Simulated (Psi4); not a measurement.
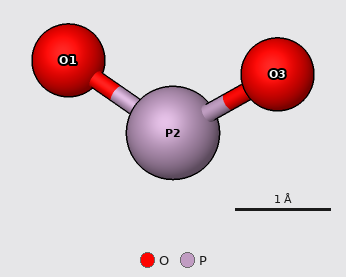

**Figure 1.** The structure (ball-and-stick view, seen at a tilt; atoms are numbered from 1 in the order of the input). Bond lengths as drawn: O–P 1.46 Å.

## Polarizability calculation of PO₂

- system: PO₂ (phosphorus dioxide), multiplicity 2, SMILES [O]P=O
- method: B3LYP/def2-SVP, UKS (Psi4 1.11)

The geometry comes from this level: GFN2-xTB.

**Input (job.in)**
```
memory 1.6 GB

molecule mol {
  0 2
  O      0.331710     1.226310     0.317670
  P     -0.403940     0.077030    -0.212130
  O      0.072230    -1.303340    -0.105540
  symmetry c1
}

set reference uks
set puream true
set scf_type pk
set dft_radial_points 99
set dft_spherical_points 590
set maxiter 150

energy_value, wavefunction = properties("b3lyp/def2-SVP", properties=['dipole_polarizabilities'], return_wfn=True)
print_variables()
```

Machine: 1 thread of Intel Xeon @ 2.90GHz (Ice Lake), 16 GiB of memory available, shared host.

Launched with:
```bash
psi4 -n 1 job.in job.out
```

**Log**
```
Psi4 1.11 release

   => Loading Basis Set <=

    Name: DEF2-SVP
    Role: ORBITAL
    Keyword: BASIS

         ---------------------------------------------------------
                                   SCF
                              UKS Reference
                        1 Threads,   1525 MiB Core
         ---------------------------------------------------------

  ==> Geometry <==

    Molecular point group: c1
    Full point group: Cs

    Geometry (in Angstrom), charge = 0, multiplicity = 2:

       Center              X                  Y                   Z               Mass
    ------------   -----------------  -----------------  -----------------  -----------------
         O            0.551934518743     1.213728575746    -0.000000000000    15.994914619570
         P           -0.347664437022     0.058983928784     0.000000000000    30.973761998420
         O            0.121309183005    -1.327949515048     0.000000000000    15.994914619570

  Running in c1 symmetry.

  Rotational constants: A =      2.22372  B =      0.31718  C =      0.27759 [cm^-1]
  Rotational constants: A =  66665.49082  B =   9508.96633  C =   8321.94847 [MHz]
  Nuclear repulsion =   99.891557751564903

  Charge       = 0
  Multiplicity = 2
  Electrons    = 31
  Nalpha       = 16
  Nbeta        = 15

  ==> Algorithm <==

  SCF Algorithm Type is PK.
  DIIS enabled.
  MOM disabled.
  Fractional occupation disabled.
  Guess Type is SAD.
  Energy threshold   = 1.00e-06
  Density threshold  = 1.00e-06
  Integral threshold = 1.00e-12

  ==> Primary Basis <==

  Basis Set: DEF2-SVP
    Blend: DEF2-SVP
    Number of shells: 20
    Number of basis functions: 46
    Number of Cartesian functions: 49
    Spherical Harmonics?: true
    Max angular momentum: 2

  ==> DFT Potential <==

   => LibXC <=

    Version 7.1.2

   => Composite Functional: B3LYP <=

    B3LYP Hyb-GGA Exchange-Correlation Functional

    Deriv               =              1
    GGA                 =           TRUE
    Meta                =          FALSE

    Exchange Hybrid     =           TRUE
    MP2 Hybrid          =          FALSE

   => Exchange Functionals <=

    0.0800   Slater exchange
    0.7200         Becke 88

   => Exact (HF) Exchange <=

    0.2000               HF

   => Correlation Functionals <=

    0.1900   Vosko, Wilk & Nusair (VWN5_RPA)
    0.8100   Lee, Yang & Parr

   => LibXC Density Thresholds  <==

    XC_HYB_GGA_XC_B3LYP:  1.00E-15

   => Molecular Quadrature <=

    Radial Scheme          =       TREUTLER
    Pruning Scheme         =           NONE
    Nuclear Scheme         =       TREUTLER

    Blocking Scheme        =         OCTREE
    BS radius alpha        =              1
    Pruning alpha          =              1
    Radial Points          =             99
    Spherical Points       =            590
    Total Points           =         165849
    Total Blocks           =           1289
    Max Points             =            256
    Max Functions          =             46
    Weights Tolerance      =       1.00E-15

  ==> Integral Setup <==

  Using in-core PK algorithm.
   Calculation information:
      Number of atoms:                   3
      Number of AO shells:              20
      Number of primitives:             42
      Number of atomic orbitals:        49
      Number of basis functions:        46

      Integral cutoff                 1.00e-12
      Number of threads:                 1

  Performing in-core PK
  Using 1169642 doubles for integral storage.
  We computed 21389 shell quartets total.
  Whereas there are 22155 unique shell quartets.

  ==> DiskJK: Disk-Based J/K Matrices <==

    J tasked:                  Yes
    K tasked:                  Yes
    wK tasked:                  No
    Memory [MiB]:              949
    Schwarz Cutoff:          1E-12

  Cached 100.0% of DFT collocation blocks in 0.191 [GiB].

  Minimum eigenvalue in the overlap matrix is 2.3497872294E-02.
  Reciprocal condition number of the overlap matrix is 6.8459378866E-03.
    Using symmetric orthogonalization.

  ==> Pre-Iterations <==

  SCF Guess: Superposition of Atomic Densities via on-the-fly atomic UHF (no occupation information).

   -------------------------
    Irrep   Nso     Nmo
   -------------------------
     A         46      46
   -------------------------
    Total      46      46
   -------------------------

  ==> Iterations <==

                        Total Energy        Delta E     RMS |[F,P]|

   @UKS iter SAD:  -491.28660285033476   -4.91287e+02   0.00000e+00
   @UKS iter   1:  -491.22436921225460    6.22336e-02   1.94287e-02 ADIIS/DIIS
   @UKS iter   2:  -490.05222938171863    1.17214e+00   4.02981e-02 ADIIS/DIIS
   @UKS iter   3:  -491.53816608351099   -1.48594e+00   4.52773e-03 ADIIS/DIIS
   @UKS iter   4:  -491.55345491903654   -1.52888e-02   7.24432e-04 ADIIS/DIIS
   @UKS iter   5:  -491.55404069724102   -5.85778e-04   2.40495e-04 ADIIS/DIIS
   @UKS iter   6:  -491.55404772931001   -7.03207e-06   2.73630e-04 ADIIS/DIIS
   @UKS iter   7:  -491.55411628715126   -6.85578e-05   3.90384e-05 DIIS
   @UKS iter   8:  -491.55411918975130   -2.90260e-06   8.09082e-06 DIIS
   @UKS iter   9:  -491.55411943242302   -2.42672e-07   3.21042e-06 DIIS
   @UKS iter  10:  -491.55411945057671   -1.81537e-08   8.67040e-07 DIIS
  Energy and wave function converged.

  ==> Post-Iterations <==

   Electrons on quadrature grid:
      Nalpha   =   15.9999998432 ; deviation = -1.568e-07
      Nbeta    =   14.9999998365 ; deviation = -1.635e-07
      Ntotal   =   30.9999996797 ; deviation = -3.203e-07

   @Spin Contamination Metric:   4.863078729E-03
   @S^2 Expected:                7.500000000E-01
   @S^2 Observed:                7.548630787E-01
   @S   Expected:                5.000000000E-01
   @S   Observed:                5.000000000E-01

    Orbital Energies [Eh]
    ---------------------

    Alpha Occupied:

       1A    -77.177821     2A    -19.178631     3A    -19.178615
       4A     -6.672145     5A     -4.838650     6A     -4.836859
       7A     -4.835777     8A     -1.068627     9A     -1.011723
      10A     -0.559847    11A     -0.462189    12A     -0.450872
      13A     -0.444647    14A     -0.362952    15A     -0.355928
      16A     -0.318362

    Alpha Virtual:

      17A     -0.085996    18A      0.073513    19A      0.104672
      20A      0.241788    21A      0.471070    22A      0.495108
      23A      0.527899    24A      0.538804    25A      0.544364
      26A      0.591307    27A      0.785389    28A      0.813589
      29A      0.936847    30A      0.945440    31A      0.978413
      32A      1.020591    33A      1.037956    34A      1.156481
      35A      1.221106    36A      1.285528    37A      2.569413
      38A      2.570808    39A      2.572199    40A      2.590605
      41A      2.641035    42A      2.710347    43A      2.801276
      44A      2.901159    45A      3.232494    46A      3.335603

    Beta Occupied:

       1A    -77.175880     2A    -19.170436     3A    -19.170430
       4A     -6.669730     5A     -4.836893     6A     -4.834994
       7A     -4.831474     8A     -1.049143     9A     -0.989236
      10A     -0.528824    11A     -0.436781    12A     -0.430175
      13A     -0.426376    14A     -0.356374    15A     -0.336012

    Beta Virtual:

      16A     -0.201886    17A     -0.066567    18A      0.086726
      19A      0.126596    20A      0.255403    21A      0.476460
      22A      0.503055    23A      0.548223    24A      0.555375
      25A      0.574206    26A      0.594510    27A      0.796830
      28A      0.821874    29A      0.941695    30A      0.962004
      31A      0.996452    32A      1.025981    33A      1.061039
      34A      1.163490    35A      1.240276    36A      1.294277
      37A      2.580570    38A      2.580795    39A      2.590874
      40A      2.607410    41A      2.671273    42A      2.716793
      43A      2.818529    44A      2.921977    45A      3.252370
      46A      3.353337

    Final Occupation by Irrep:
              A
    DOCC [    15 ]
    SOCC [     1 ]
    NA   [    16 ]
    NB   [    15 ]

  @UKS Final Energy:  -491.55411945057671

   => Energetics <=

    Nuclear Repulsion Energy =             99.8915577515649034
    One-Electron Energy =                -876.5706393418196285
    Two-Electron Energy =                 317.7738539402118363
    DFT Exchange-Correlation Energy =     -32.6488918005337396
    Empirical Dispersion Energy =           0.0000000000000000
    VV10 Nonlocal Energy =                  0.0000000000000000
    Total Energy =                       -491.5541194505767066

  UHF NO Occupations:
  HONO-2 :   14  A 1.9993254
  HONO-1 :   15  A 1.9985117
  HONO-0 :   16  A 1.0000000
  LUNO+0 :   17  A 0.0014883
  LUNO+1 :   18  A 0.0006746
  LUNO+2 :   19  A 0.0001501
  LUNO+3 :   20  A 0.0000468

Computation Completed

Properties will be evaluated at   0.000000,   0.000000,   0.000000 [a0]

Properties computed using the B3LYP density matrix

 Multipole Moments:

 ------------------------------------------------------------------------------------
     Multipole            Electronic (a.u.)      Nuclear  (a.u.)        Total (a.u.)
 ------------------------------------------------------------------------------------

 L = 1.  Multiply by 2.5417464519 to convert [e a0] to [Debye]
 Dipole X            :         -1.0497478            0.3231112           -0.7266366
 Dipole Y            :          0.1782240           -0.0548183            0.1234057
 Dipole Z            :         -0.0000000           -0.0000000           -0.0000000
 Magnitude           :                                                    0.7370412

 ------------------------------------------------------------------------------------

         ---------------------------------------------------------
                       CPSCF Linear Response Solver
         ---------------------------------------------------------

   ==> Requested Responses <==

    Dipole polarizabilities

   ==> Coupled-Perturbed UKS Solver <==

    Maxiter             =         100
    Convergence         =   1.000E-06
    Number of equations =           6
   -----------------------------------------------------
     Iter   Residual RMS      Max RMS  Remain  Time [s]
   -----------------------------------------------------
    Guess      3.466e+00    4.496e+00       3         2
        1      1.210e+00    1.656e+00       3         3
        2      3.138e-01    6.151e-01       3         4
        3      1.338e-01    2.406e-01       3         6
        4      4.441e-02    6.540e-02       3         7
        5      1.867e-02    3.010e-02       3         8
        6      5.799e-03    1.052e-02       3        10
        7      2.421e-03    3.990e-03       3        11
        8      7.174e-04    1.142e-03       3        12
        9      2.126e-04    3.801e-04       2        14
       10      6.312e-05    1.282e-04       2        15
       11      1.494e-05    3.233e-05       2        16
       12      3.484e-06    5.473e-06       2        17
       13      1.040e-06    1.154e-06       2        18
       14      4.213e-07    2.474e-07       0        19
   -----------------------------------------------------

    Solver has converged.

   ==> Response Properties <==

    => Dipole polarizabilities <=

              X          Y          Z
    ----- ---------- ---------- ----------
      X     19.88899    1.59682    0.00000
      Y      1.59682   29.07123    0.00000
      Z      0.00000    0.00000   15.36953

	total time  =         23 seconds =       0.38 minutes

  Variable Map:
  ----------------------------------------------------------------------------
  "CURRENT ENERGY"              =>    -491.554119450577
  "CURRENT REFERENCE ENERGY"    =>    -491.554119450577
  "DD SOLVATION ENERGY"         =>       0.000000000000
  "DFT FUNCTIONAL TOTAL ENERGY" =>    -491.554119450577
  "DFT TOTAL ENERGY"            =>    -491.554119450577
  "DFT VV10 ENERGY"             =>       0.000000000000
  "DFT XC ENERGY"               =>     -32.648891800534
  "DIPOLE POLARIZABILITY XX"    =>      19.888987201338
  "DIPOLE POLARIZABILITY XY"    =>       1.596821706226
  "DIPOLE POLARIZABILITY XZ"    =>       0.000000003640
  "DIPOLE POLARIZABILITY YX"    =>       1.596821773249
  "DIPOLE POLARIZABILITY YY"    =>      29.071233216552
  "DIPOLE POLARIZABILITY YZ"    =>       0.000000021264
  "DIPOLE POLARIZABILITY ZX"    =>       0.000000000000
  "DIPOLE POLARIZABILITY ZY"    =>       0.000000000000
  "DIPOLE POLARIZABILITY ZZ"    =>      15.369530712388
  "GRID ELECTRONS ALPHA"        =>      15.999999843247
  "GRID ELECTRONS BETA"         =>      14.999999836463
  "GRID ELECTRONS TOTAL"        =>      30.999999679710
  "NUCLEAR REPULSION ENERGY"    =>      99.891557751565
  "ONE-ELECTRON ENERGY"         =>    -876.570639341820
  "PCM POLARIZATION ENERGY"     =>       0.000000000000
  "PE ENERGY"                   =>       0.000000000000
  "SCF ITERATION ENERGY"        =>    -491.554119450577
  "SCF ITERATIONS"              =>      10.000000000000
  "SCF TOTAL ENERGY"            =>    -491.554119450577
  "TWO-ELECTRON ENERGY"         =>     317.773853940212
  "XC GRID RADIAL POINTS"       =>      99.000000000000
  "XC GRID SPHERICAL POINTS"    =>     590.000000000000
  "XC GRID TOTAL POINTS"        =>  165849.000000000000

  Array Variable Map:
  ----------------------------------------------------------------------------
  "B3LYP DIPOLE"                =>      -0.726636606125 ... -0.000000000000 1 by 3
  "SCF DIPOLE"                  =>      -0.726636606125 ... -0.000000000000 1 by 3
  "SCF TOTAL ENERGIES"          =>    -491.286602850335 ... -491.554119450577 1 by 11

    Psi4 run time: 0:00:23.65
```

**Summary**

```csv
quantity,value
outcome,converged
total energy,−491.554119 hartree
basis functions,46
⟨S²⟩,0.755
dipole moment,1.87 D
wall time,25 s
peak memory,0.41 GiB
```
